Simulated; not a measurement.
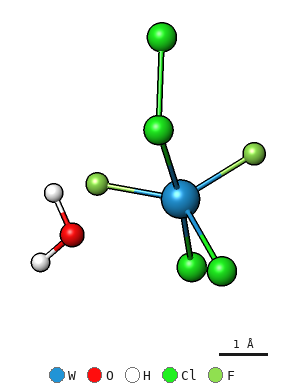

This is the input geometry for a relaxation of WH2OCl4F2. The picture is a ball-and-stick view, seen at a tilt.

The run was meant to prepare an end point of a later path (reaction) calculation, from a guessed geometry; whether the relaxed structure still is that end point isn't judged here.

All numbers below come from RHF/def2-SVP.

Input file:
```yaml
crystal:
  periodic: [false, false, false]
  atoms:
    - { symbol: W, position_ang: [0.227214, -0.314867, -0.368576] }
    - { symbol: O, position_ang: [0.438684, 0.239774, 2.716036] }
    - { symbol: H, position_ang: [-0.032543, -0.389388, 3.262785] }
    - { symbol: Cl, position_ang: [2.376566, -0.920011, 0.321654] }
    - { symbol: Cl, position_ang: [-0.297685, 3.319813, -0.673952] }
    - { symbol: F, position_ang: [-1.310909, -0.126703, 0.636434] }
    - { symbol: Cl, position_ang: [-0.390014, -2.49556, -0.950038] }
    - { symbol: F, position_ang: [0.700378, 0.249346, -2.058397] }
    - { symbol: Cl, position_ang: [0.743056, 1.93685, 0.417855] }
    - { symbol: H, position_ang: [-0.137247, 1.018546, 2.667698] }
basis:
  gaussian: { orbitals: def2-SVP }
hamiltonian:
  xc: hf
relax:
  f_tol: 0.03
  max_steps: 50
```

Launched with:
```bash
dft run input.yaml --threads 4 --pin off --max-ram 5120MiB --backend cpu --events-out ev --progress --plain --runs-dir out
```

Q: Predict the outcome.

A: H3 moves most after the best rigid fit: 1.23 Å. By element the largest moves are H 1.23 Å, Cl 0.67 Å, O 0.58 Å, F 0.47 Å, W 0.32 Å. Among the contacts that change: W1–Cl9 2.440 → 3.051 Å, W1–O2 3.141 → 3.634 Å, W1–Cl7 2.340 → 2.315 Å, O2–H10 0.970 → 0.946 Å. Bond angles that change, for instance: Cl4–W1–F6 129.2° → 105.9°, F6–W1–F8 133.0° → 144.7°, F8–W1–Cl9 87.6° → 78.8°. Over 19 accepted moves (21 points after the start) the energy falls by 13.8 kcal/mol. The largest force component goes from 1.5 to 0.0058 eV/Å. The line search rejected the trial steps at points 9, 13 of the run, counted from 0.

The structure at the end:

```xyz
10

W     0.0503   -0.5394   -0.5102
O     0.3057    0.7838    2.8652
H     1.0249    0.1799    2.9858
Cl    1.9154   -1.2060    0.7127
Cl    0.1879    3.4457   -1.0449
F    -1.3653   -0.5940    0.6621
Cl   -0.4055   -2.5393   -1.5829
F     0.7752    0.3514   -1.9389
Cl    0.2904    2.2871    0.6143
H    -0.4615    0.3486    3.2082
```

After the run, drawn alike:

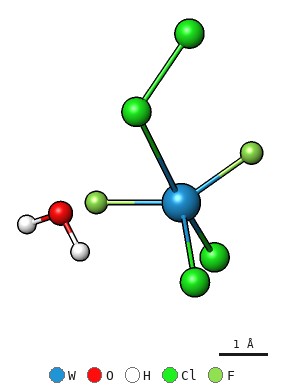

Limits of the set-up: the start holds two separate molecules, 2.6 Å apart at their closest, whose relative position is a soft coordinate and is computed without a dispersion correction; Hartree-Fock leaves out electron correlation.

Cost: the run behind this (10 atoms in its input) took 98 s of wall time on 4 threads of Arm Neoverse V1, with a peak memory of 0.63 GiB. The host was shared, and the program was a development build.
